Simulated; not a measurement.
# Electron–phonon scattering in HfRe2 in the C11b ordering

The plan: relax HfRe2 in the C11b ordering, check its phonons, and, if the lattice is stable, compute its Eliashberg function and ρ(T).

Main program and level: unnamed code; DFT PBE, scalar-relativistic, plane waves, PAW, in the first sound run; inputs show where later runs differ.

The structure was built from a prototype and need not be the compound's stable phase.

**1. The structure**

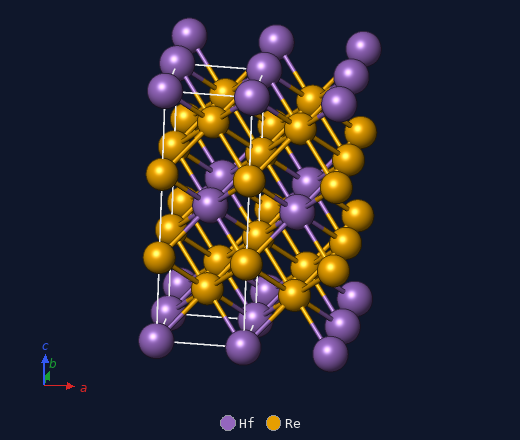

Start, viewed slightly off an axis; hafnium purple, rhenium orange. 2×2×1 cells are drawn. This picture shows the conventional cell, with its axes. Some periodic images of atoms are drawn too.

**2. Rough relaxation**

Large forces or a large pressure at the start call for a first relaxation with loose thresholds.

File input.yaml:

```yaml
crystal:
  lattice:
    - [3.25756, 0.0, 0.0]
    - [0.0, 3.25756, 0.0]
    - [1.62878, 1.62878, 4.88635]
  atoms:
    - { symbol: Hf, position: [0.0, 0.0, 0.0] }
    - { symbol: Re, position: [0.66666667, 0.66666667, 0.66666667] }
    - { symbol: Re, position: [0.33333333, 0.33333333, 0.33333333] }
kpoints:
  mp_grid: { grid: [6, 6, 6] }
hamiltonian:
  xc: pbe
scf:
  occupations: { method: gaussian, width: 0.1 }
output:
  forces: true
  stress: true
  eigenvalues: true
relax:
  adjacent_minimum: "off"
  f_tol: 0.05
  max_steps: 80
  cell: { stress_tol: 0.5 }
```

Started as:

```console
> dft run input.yaml --threads 4 --pin off --max-ram 8192MiB --backend cpu --events-out ev --progress --plain --runs-dir out
```

Numbers of over 12 decimals in the logs are rounded to 6 here.

The log of the run:

```text
The last accepted step is kept in <dir> (removed where the run ends without a failure and the disk answers)
Engine: dft, aarch64-unknown-linux-gnu
Pseudopotentials: kind: paw
Pseudopotential: Hf, paw, valence charge 26, recommended cutoff 420 eV (normal), Hf.paw
Pseudopotential: Re, paw, valence charge 15, recommended cutoff 420 eV (normal), Re.paw
Functional definition: PBE
  parameter kappa = 0.804
  parameter beta = 0.066725
  exchange = pbe_x(kappa = kappa, mu = beta*pi^2/3)
  correlation = pbe_c(beta = beta)
Crystal: 3 atoms, lattice volume = 51.852 Å³
Basis set: ecut = 420 eV, 989 PW (Γ), exchange–correlation on 48×48×80 points (8 copies of the dense FFT grid, shifted against one another)
Bands: 34, of which v1, the nominal top of the filled ones, is band 28 counted from 1 (27 counted from 0)
Symmetry: 16 space group operations
Space group: I4/mmm (ITA 139), of the structure as read, at distance tolerance 3.7e-5 Å
k-points: 30 of 216
Non-local potential: Hf, projectors of the file, l = 0: 3, l = 1: 2, l = 2: 2, l = 3: 3
Non-local potential: Re, projectors of the file, l = 0: 3, l = 1: 2, l = 2: 2, l = 3: 1
PAW form: soft (Blöchl's): semilocal exchange-correlation on the pseudo side does not see the compensation charge
PAW one-centre angular grid: Hf, 590 points (default); XC on 64 Gauss nodes
PAW one-centre angular grid: Re, 590 points (default); XC on 64 Gauss nodes
Initial density: superposition of atomic densities (neutral atoms: chi_scale 0, normalization atom), corrected by the library's trained network
Initial wavefunctions: pseudopotential atomic-orbital guess
Functional: x = pbe(κ = 0.804, μ = 0.219515), c = pbe(β = 0.066725)
SCF iter   1: F=—  HF=-37457.875269 eV  |F-HF|=—  |Δ(HF+E_count)|=         —  Δρ=5.07e-3  dr2=9.43e-3  ethr=1.77e-3  ⟨swp⟩=4.9  Hψ=3363  notcnv=0
preconditioner: auto → Kerker (q_TF=auto, 2.764 Å⁻¹)  [metal: Δε(μ)=0.100 eV  Ē_g=12.513 eV  σ=0.100 eV  W_gap=0.42  n_scr=24 (ndim 8)  ℏωp=31.8 eV  f_vac=0.000  D(μ)=1.30/eV (n_scr^D=10)]
SCF iter   2: F=—  HF=-37457.875528 eV  |F-HF|=—  |Δ(HF+E_count)|=   2.58e-4  Δρ=2.85e-3  dr2=3.29e-3  ethr=1.68e-5  ⟨swp⟩=2.0  Hψ=1562  notcnv=0
SCF iter   3: F=—  HF=-37457.875604 eV  |F-HF|=—  |Δ(HF+E_count)|=   7.61e-5  Δρ=8.07e-4  dr2=3.19e-4  ethr=5.88e-6  ⟨swp⟩=2.0  Hψ=1468  notcnv=0
SCF iter   4: F=—  HF=-37457.875103 eV  |F-HF|=—  |Δ(HF+E_count)|=   5.01e-4  Δρ=3.57e-4  dr2=1.28e-4  ethr=5.70e-7  ⟨swp⟩=2.6  Hψ=1808  notcnv=0  defer=2
SCF iter   5: F=—  HF=-37457.875085 eV  |F-HF|=—  |Δ(HF+E_count)|=   1.80e-5  Δρ=1.27e-4  dr2=8.36e-6  ethr=2.29e-7  ⟨swp⟩=2.0  Hψ=1759  notcnv=0  defer=2
SCF iter   6: F=—  HF=-37457.875053 eV  |F-HF|=—  |Δ(HF+E_count)|=   3.17e-5  Δρ=2.54e-5  dr2=2.39e-7  ethr=1.49e-8  ⟨swp⟩=2.2  Hψ=1792  notcnv=0  defer=2
SCF iter   7: F=—  HF=-37457.875053 eV  |F-HF|=—  |Δ(HF+E_count)|=   1.27e-7  Δρ=6.21e-6  dr2=2.25e-8  ethr=1.79e-10  ⟨swp⟩=7.3  Hψ=4297  notcnv=0
SCF iter   8: F=-37457.875053 eV  HF=-37457.875053 eV  |F-HF|=2.65e-9  |Δ(HF+E_count)|=   4.26e-8  Δρ=1.66e-6  dr2=1.41e-9  ethr=4.01e-11  ⟨swp⟩=4.6  Hψ=3144  notcnv=0
SCF 1 converged in 8 iterations: F = -37457.875053 eV  dr2 = 1.41e-9
  greatest PAW one-centre occupation: 1.000 electrons in one spin orbital (limit 2), on the Re atom at site 2 (counted from 0), in its partial waves of l = 0
relax step   1: F+E_penalty+E_count = -37457.87505310 eV  Δ(F+E_penalty+E_count) = +0.000e0 eV  max|allowed force component| = 1.601e0 eV/Å  Δτ_max = 0.0000 Å  P = -8.590 GPa  Ω = 51.852 Å³  (8 SCF iters, dr2 threshold 1.00e-7 eV, accepted)
Crystal: 3 atoms, lattice volume = 47.032 Å³
Basis set: ecut = 420 eV, 923 PW (Γ), exchange–correlation on 48×48×80 points (8 copies of the dense FFT grid, shifted against one another)
Initial density: handed on by an earlier stage of this run
Initial wavefunctions: those handed on with the density
iter 1 solved again at ethr=2.43e-4 eV; its pass at ethr=3.10e-3 eV (dr2=1.36e-1 eV) is discarded
SCF iter   1: F=—  HF=-37457.308288 eV  |F-HF|=—  |Δ(HF+E_count)|=         —  Δρ=2.84e-2  dr2=1.36e-1  ethr=2.43e-4  ⟨swp⟩=1.0  Hψ=5074  notcnv=0
preconditioner: auto → Kerker (q_TF=auto, 2.809 Å⁻¹)  [metal: Δε(μ)=0.078 eV  Ē_g=12.923 eV  σ=0.100 eV  W_gap=0.39  n_scr=12 (ndim 8)  ℏωp=33.4 eV  f_vac=0.000  D(μ)=2.18/eV (n_scr^D=24)]
SCF iter   2: F=—  HF=-37457.291802 eV  |F-HF|=—  |Δ(HF+E_count)|=   1.65e-2  Δρ=1.61e-2  dr2=5.28e-2  ethr=2.43e-4  ⟨swp⟩=1.0  Hψ=1020  notcnv=0
SCF iter   3: F=—  HF=-37457.285133 eV  |F-HF|=—  |Δ(HF+E_count)|=   6.67e-3  Δρ=1.52e-3  dr2=1.95e-3  ethr=9.43e-5  ⟨swp⟩=2.5  Hψ=1787  notcnv=0
SCF iter   4: F=—  HF=-37457.285165 eV  |F-HF|=—  |Δ(HF+E_count)|=   3.15e-5  Δρ=5.88e-4  dr2=1.21e-4  ethr=3.49e-6  ⟨swp⟩=2.0  Hψ=1561  notcnv=0
SCF iter   5: F=—  HF=-37457.284847 eV  |F-HF|=—  |Δ(HF+E_count)|=   3.18e-4  Δρ=2.26e-4  dr2=2.49e-5  ethr=2.15e-7  ⟨swp⟩=2.6  Hψ=1845  notcnv=0
SCF iter   6: F=—  HF=-37457.284845 eV  |F-HF|=—  |Δ(HF+E_count)|=   1.59e-6  Δρ=5.54e-5  dr2=1.64e-6  ethr=4.45e-8  ⟨swp⟩=2.0  Hψ=1281  notcnv=0
SCF iter   7: F=-37457.284845 eV  HF=-37457.284845 eV  |F-HF|=4.05e-8  |Δ(HF+E_count)|=   3.60e-7  Δρ=1.32e-5  dr2=8.75e-8  ethr=5.36e-10  ⟨swp⟩=5.3  Hψ=4288  notcnv=0
SCF 2 converged in 7 iterations: F = -37457.284845 eV  dr2 = 8.75e-8
relax step   2: F+E_penalty+E_count = -37457.28484495 eV  Δ(F+E_penalty+E_count) = +5.902e-1 eV  max|allowed force component| = 3.684e0 eV/Å  Δτ_max = 0.1950 Å  P = +28.339 GPa  Ω = 47.032 Å³  energy of the carried Pulay correction = +3.760e-3 eV  (7 SCF iters, dr2 threshold 3.00e-7 eV, rejected (line search))
Crystal: 3 atoms, lattice volume = 51.714 Å³
Basis set: ecut = 420 eV, 1005 PW (Γ), exchange–correlation on 48×48×80 points (8 copies of the dense FFT grid, shifted against one another)
iter 1 solved again at ethr=1.05e-4 eV; its pass at ethr=3.10e-3 eV (dr2=5.87e-2 eV) is discarded
SCF iter   1: F=—  HF=-37457.987291 eV  |F-HF|=—  |Δ(HF+E_count)|=         —  Δρ=1.87e-2  dr2=5.92e-2  ethr=1.05e-4  ⟨swp⟩=1.1  Hψ=4909  notcnv=0
preconditioner: auto → Kerker (q_TF=auto, 2.765 Å⁻¹)  [metal: Δε(μ)=0.081 eV  Ē_g=12.530 eV  σ=0.100 eV  W_gap=0.43  n_scr=24 (ndim 8)  ℏωp=31.8 eV  f_vac=0.000  D(μ)=1.49/eV (n_scr^D=10)]
SCF iter   2: F=—  HF=-37457.983441 eV  |F-HF|=—  |Δ(HF+E_count)|=   3.85e-3  Δρ=1.07e-2  dr2=2.00e-2  ethr=1.05e-4  ⟨swp⟩=1.0  Hψ=1020  notcnv=0
SCF iter   3: F=—  HF=-37457.982921 eV  |F-HF|=—  |Δ(HF+E_count)|=   5.20e-4  Δρ=1.08e-3  dr2=4.46e-4  ethr=3.57e-5  ⟨swp⟩=2.2  Hψ=1716  notcnv=0
SCF iter   4: F=—  HF=-37457.982599 eV  |F-HF|=—  |Δ(HF+E_count)|=   3.22e-4  Δρ=6.46e-4  dr2=1.84e-4  ethr=7.96e-7  ⟨swp⟩=2.3  Hψ=1778  notcnv=0
SCF iter   5: F=—  HF=-37457.982573 eV  |F-HF|=—  |Δ(HF+E_count)|=   2.59e-5  Δρ=2.62e-4  dr2=3.59e-5  ethr=3.29e-7  ⟨swp⟩=2.8  Hψ=1842  notcnv=0
SCF iter   6: F=—  HF=-37457.982554 eV  |F-HF|=—  |Δ(HF+E_count)|=   1.97e-5  Δρ=5.54e-5  dr2=2.18e-6  ethr=6.41e-8  ⟨swp⟩=2.0  Hψ=1799  notcnv=0
SCF iter   7: F=—  HF=-37457.982551 eV  |F-HF|=—  |Δ(HF+E_count)|=   2.82e-6  Δρ=7.59e-6  dr2=4.72e-8  ethr=3.89e-9  ⟨swp⟩=2.1  Hψ=1820  notcnv=0
SCF iter   8: F=—  HF=-37457.982551 eV  |F-HF|=—  |Δ(HF+E_count)|=   1.04e-8  Δρ=2.35e-6  dr2=4.84e-9  ethr=8.43e-11  ⟨swp⟩=2.0  Hψ=1821  notcnv=0
SCF iter   9: F=-37457.982551 eV  HF=-37457.982551 eV  |F-HF|=1.46e-10  |Δ(HF+E_count)|=   3.81e-9  Δρ=5.61e-7  dr2=1.89e-10  ethr=5.36e-12  ⟨swp⟩=4.3  Hψ=3675  notcnv=0
SCF 3 converged in 9 iterations: F = -37457.982551 eV  dr2 = 1.89e-10
relax step   3: F+E_penalty+E_count = -37457.98255075 eV  Δ(F+E_penalty+E_count) = -1.075e-1 eV  max|allowed force component| = 3.484e-1 eV/Å  Δτ_max = 0.0841 Å  P = -6.473 GPa  Ω = 51.714 Å³  energy of the carried Pulay correction = +1.029e-4 eV  (9 SCF iters, accepted)
[...]
relax step   4: F+E_penalty+E_count = -37458.02394800 eV  Δ(F+E_penalty+E_count) = -4.140e-2 eV  max|allowed force component| = 3.954e-2 eV/Å  Δτ_max = 0.0222 Å  P = +1.856 GPa  Ω = 49.851 Å³  energy of the carried Pulay correction = +1.518e-3 eV  (7 SCF iters, dr2 threshold 3.00e-7 eV, accepted)
[...]
relax step   5: F+E_penalty+E_count = -37458.02818573 eV  Δ(F+E_penalty+E_count) = -4.238e-3 eV  max|allowed force component| = 4.363e-2 eV/Å  Δτ_max = 0.0006 Å  P = +0.355 GPa  Ω = 50.123 Å³  energy of the carried Pulay correction = +1.307e-3 eV  (6 SCF iters, dr2 threshold 3.00e-7 eV, accepted)
Initial wavefunctions: pseudopotential atomic-orbital guess (no wavefunctions were taken with the density)
iter 1 solved again at ethr=9.40e-9 eV; its pass at ethr=3.10e-3 eV (dr2=5.27e-6 eV) is discarded
SCF iter   1: F=—  HF=-37458.026898 eV  |F-HF|=—  |Δ(HF+E_count)|=         —  Δρ=1.22e-4  dr2=1.02e-6  ethr=9.40e-9  ⟨swp⟩=3.8  Hψ=6466  notcnv=0
preconditioner: auto → Resta (q_TF=auto, 2.779 Å⁻¹)  ε∞=7.6  [insulator: Δε(μ)=0.116 eV  Ē_g=12.628 eV  σ=0.100 eV  W_gap=0.52  n_scr=24 (ndim 8)  ℏωp=32.3 eV  f_vac=0.000  D(μ)=1.47/eV (n_scr^D=10)  ε∞_Penn≈7.6]
SCF iter   2: F=—  HF=-37458.026888 eV  |F-HF|=—  |Δ(HF+E_count)|=   9.70e-6  Δρ=6.54e-5  dr2=4.12e-7  ethr=1.83e-9  ⟨swp⟩=2.4  Hψ=1723  notcnv=0
SCF iter   3: F=—  HF=-37458.026888 eV  |F-HF|=—  |Δ(HF+E_count)|=   2.28e-8  Δρ=3.28e-5  dr2=7.90e-8  ethr=7.36e-10  ⟨swp⟩=2.3  Hψ=1727  notcnv=0
iter 4 did not close the SCF: its close was put off for the readings that it lacked (scf_convergence_deferred on its scf_iter line)
SCF iter   4: F=-37458.026888 eV  HF=-37458.026888 eV  |F-HF|=1.75e-10  |Δ(HF+E_count)|=   2.94e-8  Δρ=2.73e-6  dr2=1.41e-9  ethr=1.41e-10  ⟨swp⟩=2.0  Hψ=1861  notcnv=0
iter 5 did not close the SCF: its close was put off for the readings that it lacked (scf_convergence_deferred on its scf_iter line)
SCF iter   5: F=-37458.026888 eV  HF=-37458.026888 eV  |F-HF|=1.31e-10  |Δ(HF+E_count)|=  6.69e-10  Δρ=5.50e-7  dr2=5.11e-11  ethr=2.51e-12  ⟨swp⟩=2.0  Hψ=1802  notcnv=0
SCF iter   6: F=-37458.026888 eV  HF=-37458.026888 eV  |F-HF|=7.28e-12  |Δ(HF+E_count)|=  3.64e-11  Δρ=1.05e-7  dr2=3.66e-12  ethr=1.00e-12  ⟨swp⟩=2.2  Hψ=3222  notcnv=0
SCF 6 converged in 6 iterations: F = -37458.026888 eV  dr2 = 3.66e-12
relax step   6: F+E_penalty+E_count = -37458.02688809 eV  Δ(F+E_penalty+E_count) = +1.298e-3 eV  max|allowed force component| = 4.353e-2 eV/Å  Δτ_max = 0.0000 Å  P = +0.356 GPa  Ω = 50.123 Å³  stress off target by 4.54e-1 GPa  SCF on the basis re-selected at this cell (its energy is not comparable with the rows above)  (6 SCF iters)
basis re-selected at this cell: Δ(F+E_penalty+E_count) = +1.298e-3 eV, ΔP = +0.001 GPa vs the last step (what re-selecting the basis moved, of the pressure what is left beyond the Pulay correction that the steps carried, after the strain that the cell walked since its last selection, with what the two solves' SCF thresholds leave and, on support functions, any second-order correction that the steps lacked; it is no m [...]
SCF converged after 6 iterations
Free energy (F): -37458.026888 eV
Harris-Foulkes:  -37458.026888 eV  (|F-HF|=7.28e-12)
Internal energy: -37458.019561 eV  (E = F + TS)
E sigma→0 (E₀):  -37458.023225 eV
Entropy (-TS):   -0.007327 eV (-2.442 meV/atom)
Fermi energy:    23.357765 eV
--- Per-component energies (eV) ---
  E_band       = -47.823920
  E_kinetic    = 1504.661779
  E_local      = -6594.892778  (includes V_loc(G=0)·N_el)
  E_nonlocal   = -1144.628797
  E_hartree    = 2964.748381
  E_xc         = -1107.817184
  E_vxc        = -874.143117  (∫ρ·V_xc dr)
  E_paw        = -24247.558161  (= ΣΔE_a)
  E_vpaw       = 1131.682517  (= ΣTr[D̂ρ^β])
  E_aug_tail   = -0.000153  (compensation charges beyond the density's cutoff)
  E_ewald      = -8832.532649
  E_smearing   = -0.007327  (= −TS)
  E_closure    = 0.000000  (closes the sum)
  Σ components = -37458.026888   (vs F -37458.026888, Δ=0.00e0)
--- Forces (eV/Å), atoms counted from 1 ---
  atom   1  Hf     0.00000000     0.00000000     0.00000000
  atom   2  Re     0.00000000     0.00000000     0.04352730
  atom   3  Re     0.00000000     0.00000000    -0.04352730
  max |Σ_I F_I| component: 6.94e-18 eV/Å
--- Stress (GPa, compression-positive) ---
        0.307044       0.000000       0.000000
        0.000000       0.307044       0.000000
        0.000000       0.000000       0.454351
  P = ⅓ Tr σ = 0.3561 GPa (3.561 kbar)
--- Band table (eV; the first three rows and the last of 30) ---
  k-point 0: bands = [... 24 lower, 21.4874, 21.4874, 21.5775, 23.3775, 23.3775, 25.0365, 25.4275, 25.5040, ... 2 higher]
  k-point 1: bands = [... 24 lower, 21.4551, 21.4551, 21.6443, 23.1002, 23.1002, 24.8110, 24.9453, 25.1341, ... 2 higher]
  k-point 2: bands = [... 24 lower, 21.3909, 21.3909, 21.7977, 22.7169, 22.7169, 24.2488, 24.3904, 24.8151, ... 2 higher]
  k-point 29: bands = [... 24 lower, 20.3527, 20.8646, 22.7058, 23.6272, 24.4434, 24.8113, 24.8135, 24.8526, ... 2 higher]
--- Relaxed structure (5 steps of the walk, 4 accepted, 1 SCFs on fresh bases) ---
  F+E_penalty+E_count = -37458.02688809 eV   max|allowed force component| = 4.353e-2 eV/Å   (the final SCF, on the basis selected at the relaxed cell)
  cell:  # Å, volume = 50.1235 Å³
    - [3.201603, 0, 0.0]
    - [0, 3.201603, 0.0]
    - [1.600802, 1.600802, 4.889968]
  atoms:
    - { symbol: Hf, position: [0, 0, 0.0] }
    - { symbol: Re, position: [0.672935, 0.672935, 0.654131] }
    - { symbol: Re, position: [0.327065, 0.327065, 0.345869] }
```

The job ended after 6.4 s (4 threads of Arm Neoverse V2, shared host; peak memory 0.39 GiB).

Relaxation path:

| step | energy less that of the first step (eV) | largest force component (eV/Å) | pressure (GPa) | volume (Å³) |
| --- | --- | --- | --- | --- |
| 1 | 0.0000 | 1.6008 | -8.59 | 51.85 |
| 2 | 0.5902 | 3.6837 | 28.34 | 47.03 |
| 3 | -0.1075 | 0.3484 | -6.47 | 51.71 |
| 4 | -0.1489 | 0.0395 | 1.86 | 49.85 |
| 5 | -0.1531 | 0.0436 | 0.36 | 50.12 |
| 6* | -0.1518 | 0.0435 | 0.36 | 50.12 |

Relaxation steps marked * repeat the geometry before them on a plane-wave basis chosen anew for their cell, so energy and pressure can jump there. Relaxation step 2 was tried and not accepted.

The run keeps the 16 symmetry operations that it works with, so distortions that break them were not tested.

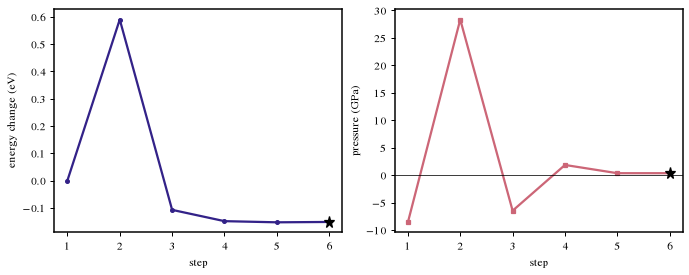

Energy and pressure along the relaxation. Stars mark steps on a basis chosen anew.

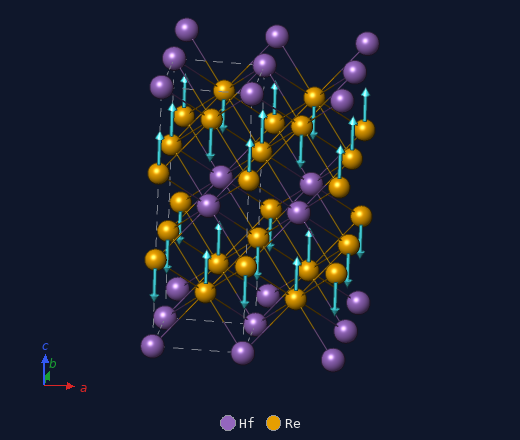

Displacements in the relaxation, exaggerated, measured against the changing cell; the longest in the cell stands for 0.06 Å. 2×2×1 conventional cells are drawn. Some periodic images of atoms are drawn too.

| conventional cell, symmetrised | before | after | change |
| --- | --- | --- | --- |
| a (Å) | 3.258 | 3.202 | -1.7 % |
| b (Å) | 3.258 | 3.202 | -1.7 % |
| c (Å) | 9.773 | 9.780 | +0.1 % |
| volume (Å³/atom) | 17.28 | 16.71 | -3.3 % |

The atoms that moved most (Å, as changes of fractional coordinates times the final cell):

| atom | dx | dy | dz | length |
| --- | --- | --- | --- | --- |
| Re2 | 0.000 | 0.000 | -0.061 | 0.061 |
| Re3 | 0.000 | 0.000 | 0.061 | 0.061 |

The relaxed structure:

```cif
data_structure
_symmetry_space_group_name_H-M 'P 1'
_symmetry_Int_Tables_number 1
_cell_length_a 3.2016
_cell_length_b 3.2016
_cell_length_c 5.3886
_cell_angle_alpha 72.718
_cell_angle_beta 72.718
_cell_angle_gamma 90.000
_cell_volume 50.12
loop_
_atom_site_label
_atom_site_type_symbol
_atom_site_fract_x
_atom_site_fract_y
_atom_site_fract_z
_atom_site_occupancy
Hf1 Hf 0.00000 0.00000 0.00000 1
Re2 Re 0.67293 0.67293 0.65413 1
Re3 Re 0.32707 0.32707 0.34587 1
```

Numbers from this step:

```yaml
pressure: 0.3561 GPa
volume_per_atom: 16.71 Å³
metallic_on_mesh: yes
gap_on_the_k_mesh: 0 eV
```

The largest force is now 0.044 eV/Å and the largest stress component 0.45 GPa.

**3. Relaxing cell and atoms**

The structure is brought to rest under this functional.

input.yaml, the sections that differ from step 2:

```yaml
crystal:
  lattice:
    - [3.2016034462, 0.0, 0.0]
    - [0.0, 3.2016034462, 0.0]
    - [1.6008017231, 1.6008017231, 4.8899676405]
  atoms:
    - { symbol: Hf, position: [0.0, 0.0, 0.0] }
    - { symbol: Re, position: [0.6729345616, 0.6729345616, 0.6541308768] }
    - { symbol: Re, position: [0.3270654384, 0.3270654384, 0.3458691232] }
kpoints:
  mp_grid: { grid: [10, 10, 10] }
relax:
  adjacent_minimum: "off"
  f_tol: 0.005
  max_steps: 80
  cell: { stress_tol: 0.05 }
# hamiltonian, scf, output: as in step 2
```

The log of the run:

```text
[the first part of the log is left out]
  E_vxc        = -873.932632  (∫ρ·V_xc dr)
  E_paw        = -24247.455480  (= ΣΔE_a)
  E_vpaw       = 1131.897536  (= ΣTr[D̂ρ^β])
  E_aug_tail   = -0.000153  (compensation charges beyond the density's cutoff)
  E_ewald      = -8825.975492
  E_smearing   = -0.006749  (= −TS)
  E_closure    = 0.000000  (closes the sum)
  Σ components = -37458.008271   (vs F -37458.008271, Δ=0.00e0)
--- Forces (eV/Å), atoms counted from 1 ---
  atom   1  Hf     0.00000000     0.00000000     0.00000000
[...]
0.000000      -0.009759       0.000000
        0.000000       0.000000       0.030573
  P = ⅓ Tr σ = 0.0037 GPa (0.037 kbar)
--- Band table (eV; the first three rows and the last of 102) ---
[...]
--- Relaxed structure (4 steps of the walk, 3 accepted, 1 SCFs on fresh bases) ---
[...]
cell:  # Å, volume = 50.2812 Å³
    - [3.207724, 0, 0.0]
    - [0, 3.207724, 0.0]
    - [1.603862, 1.603862, 4.886660]
  atoms:
    - { symbol: Hf, position: [0, 0, 0] }
    - { symbol: Re, position: [0.673549, 0.673549, 0.652901] }
    - { symbol: Re, position: [0.326451, 0.326451, 0.347099] }
```

Elapsed: 13 s, on 4 threads; peak memory 0.47 GiB.

Relaxation path:

| step | energy less that of the first step (eV) | largest force component (eV/Å) | pressure (GPa) | volume (Å³) |
| --- | --- | --- | --- | --- |
| 1 | 0.0000 | 0.1456 | 0.66 | 50.12 |
| 2 | 0.0087 | 0.3309 | -2.21 | 50.82 |
| 3 | -0.0012 | 0.0178 | 0.09 | 50.27 |
| 4 | -0.0012 | 0.0014 | 0.00 | 50.28 |
| 5 | -0.0013 | 0.0014 | 0.00 | 50.28 |

The log counts 1 steps on a newly chosen plane-wave basis, not all of them marked here; energy and pressure can jump at such steps. Relaxation step 2 was tried and not accepted.

| conventional cell, symmetrised | before | after | change |
| --- | --- | --- | --- |
| a (Å) | 3.202 | 3.208 | +0.2 % |
| b (Å) | 3.202 | 3.208 | +0.2 % |
| c (Å) | 9.780 | 9.773 | -0.1 % |
| volume (Å³/atom) | 16.71 | 16.76 | +0.3 % |

The relaxed structure:

```xyz
3
Lattice="3.2077 0.0000 0.0000 0.0000 3.2077 0.0000 1.6039 1.6039 4.8867" Properties=species:S:1:pos:R:3 pbc="T T T"
Hf    0.0000    0.0000    0.0000
Re    3.2077    3.2077    3.1905
Re    1.6039    1.6039    1.6962
```

Numbers from this step:

```yaml
pressure: 0.003685 GPa
volume_per_atom: 16.76 Å³
```

The largest force is now 0.0014 eV/Å and the largest stress component 0.031 GPa.

[end of part 1 of 4]

[Logs are printed without paths, hosts, clocks, repeated set-up lines and the standing remarks that a program may print on its own settings, such as how far it seeks lower states.]

[Hosts, paths, dates, database ids (printed as entryN), source tags and the programs' standing remarks are cut or masked in the printed files.]
